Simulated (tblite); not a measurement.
**GFN1-xTB run of C4H7S− (SMILES C/C=C/C[S-])**

Aim: the vertical singlet–triplet gap of C4H7S− at GFN1-xTB, from 2 runs. 

Program for the calculation: tblite 0.8.0.

5 further runs of the same task are left out: 5 set aside as unsound or not needed.

### Step 1. Starting point

C4H7S−: 12 atoms, total charge -1, spin state singlet. As SMILES, `C/C=C/C[S-]`. The shape is that of a GFN2-xTB optimisation. This is one conformer, not always the lowest.

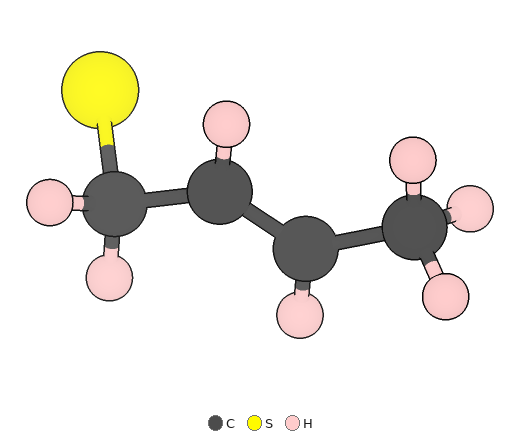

The structure, seen from a chosen angle (carbon dark grey, sulfur yellow, hydrogen pink).

### Step 2. Energy and gradient at GFN1-xTB

File calc.py:

```python
# GFN1-xTB energy and gradient
import json
import numpy as np
from tblite.interface import Calculator

symbols = ["C", "C", "C", "C", "S", "H", "H", "H", "H", "H", "H", "H"]
numbers = np.array([6, 6, 6, 6, 16, 1, 1, 1, 1, 1, 1, 1])
positions = np.array([  # bohr
    [-2.335796, 1.792330, 2.256390],
    [-0.223706, 1.220631, 0.458712],
    [0.563422, -1.092432, -0.133396],
    [2.440355, -1.705894, -2.107234],
    [0.636875, -3.059712, -4.709122],
    [-3.089362, 0.053838, 3.060147],
    [-1.685692, 3.004268, 3.802261],
    [-3.873372, 2.782338, 1.294840],
    [0.651030, 2.852712, -0.418140],
    [-0.354248, -2.717993, 0.713126],
    [3.448826, -0.018160, -2.764140],
    [3.821650, -3.111906, -1.453464],
])

calculator = Calculator("GFN1-xTB", numbers, positions, charge=-1, uhf=0)
calculator.set("verbosity", 0)
calculator.set("accuracy", 0.1)
calculator.add("spin-polarization", 1.0)
sp = calculator.singlepoint()

print(f"total energy: {sp.get('energy') * 27.211386:.8f} eV")
eps = np.atleast_2d(sp.get("orbital-energies")) * 27.211386
occ = np.atleast_2d(sp.get("orbital-occupations"))
filled = occ.sum(axis=0) if eps.shape[0] == 1 else occ[0]
homo = np.nonzero(filled > 0.5)[0].max()
print("  MO   occupation   energy/eV")
for i in range(max(0, homo - 4), min(eps.shape[1], homo + 5)):
    print(f"{i + 1:4d} {filled[i]:10.4f} {eps[0, i]:12.4f}")
mu = sp.get("dipole") * 2.541746
print(f"dipole: {np.linalg.norm(mu):.4f} D, components " + " ".join(f"{c:.4f}" for c in mu))
q = sp.get("charges")
g = sp.get("gradient")
print("atom     charge      dE/dx        dE/dy        dE/dz   (Eh/bohr)")
for i, s in enumerate(symbols):
    print(f"{s:<2}{i + 1:<3} {q[i]:9.4f} {g[i, 0]:12.7f} {g[i, 1]:12.7f} {g[i, 2]:12.7f}")
print(f"gradient norm {np.linalg.norm(g):.6f} Eh/bohr")
out = {k: np.asarray(sp.get(k)).tolist() for k in ("energy", "gradient", "charges", "dipole", "orbital-energies", "orbital-occupations")}
out.update(symbols=symbols, positions=(positions * 0.529177210903).tolist())
json.dump(out, open("results.json", "w"))
```

On the command line:

```console
$ python calc.py
```

Log:

```text
total energy: -437.36528342 eV
  MO   occupation   energy/eV
  11     1.0000      -7.7266
  12     1.0000      -7.1196
  13     1.0000      -5.7089
  14     1.0000      -2.8574
  15     1.0000      -2.7842
  16     0.0000      -1.0871
  17     0.0000       0.2934
  18     0.0000       1.6348
  19     0.0000       2.0379
dipole: 10.3684 D, components -1.1740 5.3953 8.7759
atom     charge      dE/dx        dE/dy        dE/dz   (Eh/bohr)
C 1     -0.0717    0.0026808   -0.0012305   -0.0013300
C 2     -0.1297   -0.0021451   -0.0095615    0.0008862
C 3     -0.0269   -0.0011606    0.0127526    0.0049125
C 4      0.0370   -0.0064783    0.0006836    0.0049643
S 5     -0.6826    0.0071162    0.0018387    0.0005907
H 6      0.0045    0.0015214    0.0016660   -0.0017863
H 7     -0.0130    0.0001114   -0.0004019   -0.0011739
H 8     -0.0014    0.0021271   -0.0011814    0.0002219
H 9     -0.0092   -0.0008266   -0.0039480    0.0002204
H 10    -0.0169    0.0011016    0.0030665   -0.0015258
H 11    -0.0432   -0.0026503   -0.0018909   -0.0028078
H 12    -0.0470   -0.0013977   -0.0017932   -0.0031722
gradient norm 0.022263 Eh/bohr
```

Run time: 0.39 s. Hardware: 1 thread of Intel Xeon at 2.50GHz (Skylake/Cascade Lake), shared host.

### Step 3. The triplet at the same level

File calc.py:

```python
import json
import numpy as np
from ase import Atoms
from tblite.ase import TBLite
from ase.units import Debye

system = Atoms(
    symbols=["C", "C", "C", "C", "S", "H", "H", "H", "H", "H", "H", "H"],
    positions=[
        [-1.236050, 0.948460, 1.194030],
        [-0.118380, 0.645930, 0.242740],
        [0.298150, -0.578090, -0.070590],
        [1.291380, -0.902720, -1.115100],
        [0.337020, -1.619130, -2.491960],
        [-1.634820, 0.028490, 1.619360],
        [-0.892030, 1.589790, 2.012070],
        [-2.049700, 1.472350, 0.685200],
        [0.344510, 1.509590, -0.221270],
        [-0.187460, -1.438300, 0.377370],
        [1.825040, -0.009610, -1.462720],
        [2.022330, -1.646750, -0.769140],
    ],
)
start = system.get_positions()

system.calc = TBLite(
    method="GFN1-xTB",
    charge=-1,
    multiplicity=3,
    accuracy=0.1,
    spin_polarization=1.0,
)
print(f"Potential energy: {system.get_potential_energy():.6f} eV")
print(f"Dipole: {np.linalg.norm(system.get_dipole_moment()) / Debye:.4f} D")
print("Charges:", np.round(system.get_charges(), 4))
print("Forces (eV/angstrom):")
for a, F in zip(system, system.get_forces()):
    print(f"{a.symbol:<2} {F[0]:11.6f} {F[1]:11.6f} {F[2]:11.6f}")
json.dump(dict(energy=system.get_potential_energy(), forces=system.get_forces().tolist(), dipole=system.get_dipole_moment().tolist(), charges=system.get_charges().tolist(),
               symbols=system.get_chemical_symbols(), start=start.tolist(), final=system.positions.tolist()), open("results.json", "w"))
```

On the command line:

```console
$ python calc.py
```

Log:

```text
------------------------------------------------------------
  cycle        total energy    energy error   density error
------------------------------------------------------------
      1     -15.71805619903  -1.5915731E+01   4.3946074E-01
      2     -15.82535828567  -1.0730209E-01   3.6661967E-01
      3     -15.94682448176  -1.2146620E-01   2.2728771E-01
      4     -15.56971102507   3.7711346E-01   2.5204760E-01
      5     -15.93451413713  -3.6480311E-01   7.6281108E-02
      6     -15.95037636402  -1.5862227E-02   4.8392539E-02
      7     -15.95484469125  -4.4683272E-03   3.8538032E-02
      8     -15.96268918809  -7.8444968E-03   1.0146389E-02
      9     -15.96281795213  -1.2876403E-04   9.2406927E-03
     10     -15.96333490947  -5.1695734E-04   5.8465590E-03
     11     -15.96309407657   2.4083290E-04   9.4949381E-03
     12     -15.96321020145  -1.1612488E-04   6.8980749E-03
     13     -15.96338355077  -1.7334931E-04   1.1506280E-03
     14     -15.96339201864  -8.4678698E-06   4.4726675E-04
     15     -15.96339308193  -1.0632916E-06   3.6071024E-04
     16     -15.96339351875  -4.3682068E-07   1.2607174E-04
     17     -15.96339356737  -4.8616592E-08   2.8543956E-05
     18     -15.96339356939  -2.0243824E-09   1.6651326E-05
     19     -15.96339357037  -9.8306785E-10   1.3856440E-06
------------------------------------------------------------

 total:                                   0.054 sec
Potential energy: -434.386065 eV
Dipole: 4.5029 D
Charges: [-0.0571 -0.2099 -0.1925  0.0398 -0.3458 -0.0108 -0.037  -0.0274 -0.0376
 -0.0368 -0.0322 -0.0525]
Forces (eV/angstrom):
C     0.171619   -0.093435   -0.039147
C    -1.751671    5.919323    0.981810
C     2.307729   -5.968371   -0.938886
C     0.483720    0.529740    1.177509
S    -0.674960   -0.651291   -1.425498
H    -0.115616   -0.116483    0.124527
H    -0.081692    0.143018    0.245686
H    -0.339503    0.181904   -0.008928
H     0.054633    0.299222   -0.051848
H    -0.122193   -0.254031    0.049973
H     0.059863   -0.015791    0.023252
H     0.008070    0.026195   -0.138449
```

Wall time 0.56 s (1 thread of Intel Xeon at 2.50GHz (Skylake/Cascade Lake), shared host).

### Step 4. Results

Level: GFN1-xTB.

| quantity | value |
| --- | --- |
| singlet: total energy | -16.07288 Eh |
| singlet: HOMO energy | -2.78 eV |
| singlet: LUMO energy | -1.09 eV |
| singlet: HOMO–LUMO gap | 1.70 eV |
| singlet: largest force on an atom | 0.705 eV/Å |
| triplet: total energy | -15.96339 Eh |
| triplet: largest force on an atom | 6.468 eV/Å |
| vertical energy of the triplet above the singlet | 2.979 eV |

At this shape the triplet lies 2.98 eV (69 kcal/mol) above the singlet. The largest force (singlet) is 0.71 eV/Å: the shape isn't a stationary point for this species at this level. Mulliken charges (triplet) run from -0.35 on S5 to +0.04 on C4.
